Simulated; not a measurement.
# CdO monolayer under uniaxial strain along the armchair direction, normal to a, with the width clamped, part 3 of 3

Wanted: the shifts of the zone-centre modes of CdO monolayer with strain.

DFT LDA, scalar-relativistic, plane waves, PAW; PAW set soft_1.

So far, highest optical mode at the zone centre (no LO-TO term) (cm⁻¹): step 4 (zone-centre response at rest) 454; step 6 (strain 5 %) 409.

### Step 7. Relaxation of a member: uniaxial strain of -3 % along the armchair direction, normal to a, with the width clamped (continued)

Step by step:

| step | energy less that of the first step (eV) | largest force component (eV/Å) |
| --- | --- | --- |
| 1 | 0.0000 | 0.1816 |
| 2 | -0.0009 | 0.1075 |
| 3 | -0.0014 | 0.0037 |
| 4 | -0.0014 | 0.0037 |
| 5 | -0.0014 | 0.0002 |

The run keeps the 4 symmetry operations that it works with, so distortions that break them were not tested.

Final coordinates:

```cif
data_structure
_symmetry_space_group_name_H-M 'P 1'
_symmetry_Int_Tables_number 1
_cell_length_a 3.5731
_cell_length_b 3.4930
_cell_length_c 23.8000
_cell_angle_alpha 90.000
_cell_angle_beta 90.000
_cell_angle_gamma 120.761
_cell_volume 255.25
loop_
_atom_site_label
_atom_site_type_symbol
_atom_site_fract_x
_atom_site_fract_y
_atom_site_fract_z
_atom_site_occupancy
Cd1 Cd 0.32973 0.65945 0.42017 1
O2 O 0.67027 0.34055 0.42017 1
```

Numbers from this step:

| Quantity | Value |
| --- | --- |
| gap on the k-mesh | 0.5672 eV |
| area per atom | 5.362 Å² |

The largest force component left is 0.24 meV/Å.

### Step 8. Modes of this member: uniaxial strain of -3 % along the armchair direction, normal to a, with the width clamped

The zone-centre modes follow for uniaxial strain of -3 % along the armchair direction, normal to a, with the width clamped.

input.yaml

```yaml
crystal:
  lattice:
    - [3.5730685027, 0.0, 0.0]
    - [-1.7865342514, 3.0015370501, 0.0]
    - [0.0, 0.0, 23.8]
  atoms:
    - { symbol: Cd, position: [0.3297270462, 0.6594540923, 0.4201680672] }
    - { symbol: O, position: [0.6702729538, 0.3405459077, 0.4201680672] }
  periodic: [true, true, false]
kpoints:
  mp_grid: { grid: [9, 9, 1] }
hamiltonian:
  xc: lda
  pseudopotentials: { kind: paw, paw: { folder: soft_1 }, xc_functional: pbe }
scf:
  occupations: { method: fixed }
output:
  eigenvalues: true
phonons:
  method: dfpt
```

On the command line:

```sh
$ dft run input.yaml --threads 4 --pin off --max-ram 16384MiB --backend cpu --events-out ev --progress --plain --runs-dir out
```

Numbers of over 12 decimals in the logs are rounded to 6 here.

Log:

```text
[...]
Crystal: 2 atoms, lattice volume = 255.248 Å³
Basis set: ecut = 420 eV, 4941 PW (Γ), exchange–correlation on 48×48×320 points (8 copies of the dense FFT grid, shifted against one another)
Bands: 17, of which v1, the nominal top of the filled ones, is band 13 counted from 1 (12 counted from 0)
Symmetry: 4 space group operations
[...]
k-point 2: bands = [... 9 lower, -11.4666, -6.9798, -6.8039, -5.9605, -2.6537, -0.6768 (-0.6768°), 0.8228, 1.1791]
  k-point 24: bands = [... 9 lower, -11.3624, -8.3939, -7.3238, -6.2753, -0.7157, 0.0348, 2.3443, 2.5712]
  ° read free of the cell's end (the report's vacuum.weakly_bound_levels)
[...]
ASR residual: 5.325e-4 → 0.000e0 eV/Å²; symmetrization residual: 9.670e-6 eV/Å²
[...]
ASR residual per site (eV/Å²): 4.99e-5 5.32e-4
  Γ frequencies (cm⁻¹): 0.00 0.00 0.00 161.36 466.14 526.24
[...]
[key lines of the parts left out:]
SCF converged after 12 iterations
Free energy (F): -8671.830561 eV
Fermi energy:    -4.959738 eV
```

The job ended after 20 s (4 threads of Arm Neoverse V1, shared host; peak memory 0.69 GiB; 74 s of CPU time).

This step gave:

```
gap on the k-mesh                                       : 0.5671 eV
sum-rule residual before enforcement                    : 5.32e-4 eV/Å²
highest optical mode at the zone centre (no LO-TO term) : 526.2 cm⁻¹
lowest optical zone-centre mode                         : 161.4 cm⁻¹
```

Without the LO-TO term. Patterns of degenerate modes are one choice out of their space. The modes at Γ (shares of kinetic energy by element, %):

| mode | frequency (cm⁻¹) | symmetry | Cd % | O % |
| --- | --- | --- | --- | --- |
| 1 | 0.0 | acoustic | 88 | 12 |
| 2 | 0.0 | acoustic | 88 | 12 |
| 3 | 0.0 | acoustic | 88 | 12 |
| 4 | 161.4 | B1 | 12 | 88 |
| 5 | 466.1 | A1 | 12 | 88 |
| 6 | 526.2 | B2 | 12 | 88 |

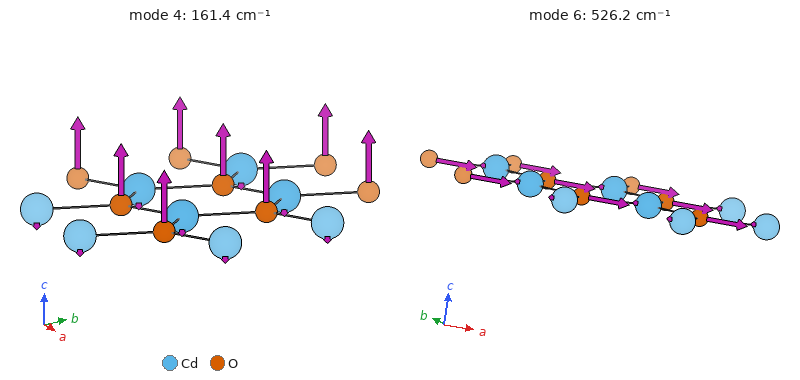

Displacement patterns of modes 4 and 6 at Γ; arrows are exaggerated. 2×2×1 cells are drawn. Some periodic images of atoms are drawn too.

The lowest optical mode is real, 161 cm⁻¹, and the highest lies at 526.2 cm⁻¹.

Between step 4 and this run (strain -3 %) the value for the highest optical mode at the zone centre (no LO-TO term) moves from 454 cm⁻¹ to 526 cm⁻¹ (+16 %).

### Step 9. The series together

The members are set side by side, also those not shown above.

Energies are extrapolated to zero smearing, and E0 is that at rest; the cell is clamped and the atoms are relaxed. State of the crystal along the series:

| strain (%) | E - E0 (meV/atom) | gap on mesh (eV) |
| --- | --- | --- |
| -3 | 11.17 | 0.5672 |
| -2 | 4.974 | 0.6044 |
| -1 | 1.246 | 0.6474 |
| 0 | 0 | 0.6929 |
| 1 | 1.275 | 0.6733 |
| 2 | 4.964 | 0.6553 |
| 3 | 11.12 | 0.6379 |
| 4 | 19.63 | 0.6203 |
| 5 | 30.47 | 0.6021 |

Optical modes are counted from below at rest and tracked from member to member by their patterns, and modes that stay within 0.3 cm⁻¹ of each other stand once; labels, where given, are those at rest, then, where named, those of the strained cell; the cell is clamped and the atoms are relaxed. Optical modes along the series:

| strain (%) | optical mode 1 A2'' (cm⁻¹) | optical mode 2 E' single part (cm⁻¹) | optical mode 3 E' to A1 single part (cm⁻¹) |
| --- | --- | --- | --- |
| -3 | 161.4 | 526.2 | 466.1 |
| -2 | 170.3 | 500.6 | 463.3 |
| -1 | 178.3 | 476.5 | 459.3 |
| 0 | 185.5 | 453.9 | 453.9 |
| 1 | 192 | 432.6 | 447.3 |
| 2 | 197.8 | 412.7 | 439.3 |
| 3 | 203 | 394 | 430.2 |
| 4 | 207.6 | 376.4 | 420 |
| 5 | 211.6 | 360 | 408.8 |

Value and slope at zero strain of a cubic (a lower polynomial where under five rows exist) through the rows within 2 % of rest. Slopes at rest:

| mode | frequency (cm⁻¹) | shift per percent of strain (cm⁻¹) |
| --- | --- | --- |
| optical mode 1 A2'' | 185.5 | 6.83 |
| optical mode 2 E' single part | 453.9 | -21.98 |
| optical mode 3 E' to A1 single part | 453.9 | -5.96 |

### Step 10. What came out

| Item | Value |
| --- | --- |
| members | 9 |
| highest optical mode at the zone centre (no LO-TO term), at rest | 453.9 cm⁻¹ |
| optical mode 1 A2'', shift per percent | 6.83 cm⁻¹ |
| optical mode 2 E' single part, shift per percent | -21.98 cm⁻¹ |
| optical mode 3 E' to A1 single part, shift per percent | -5.96 cm⁻¹ |

What this shows: The strain lowers the symmetry: the level at 453.9 cm⁻¹ splits, into 360.0 and 408.8 cm⁻¹ at +5 %. Within 2 % of rest optical mode 3 E' to A1 single part bends away from a straight line, so a single slope holds only near rest. The fastest shift in the table of slopes is -22.0 cm⁻¹ for each percent (optical mode 2 E' single part). The width is clamped, so the contraction across the strain that a free sheet shows is left out. These are harmonic frequencies at zero temperature: anharmonic shifts, linewidths and thermal expansion are left out. The starting cell was built on a prototype and not taken from a measurement. The PAW files were made for PBE; the program adapts parts of them to the functional of the run, but their partial waves stay those of PBE, an approximation that was not tested in this session. Only the zone centre was solved, so an instability at another wavevector cannot show here. In a sheet the LO-TO splitting vanishes at the zone centre, so no such term is missing here.

[Logs are printed without paths, hosts, clocks, repeated set-up lines and the standing remarks that a program may print on its own settings, such as how far it seeks lower states.]

[Hosts, paths, dates, database ids (printed as entryN), source tags and the programs' standing remarks are cut or masked in the printed files.]
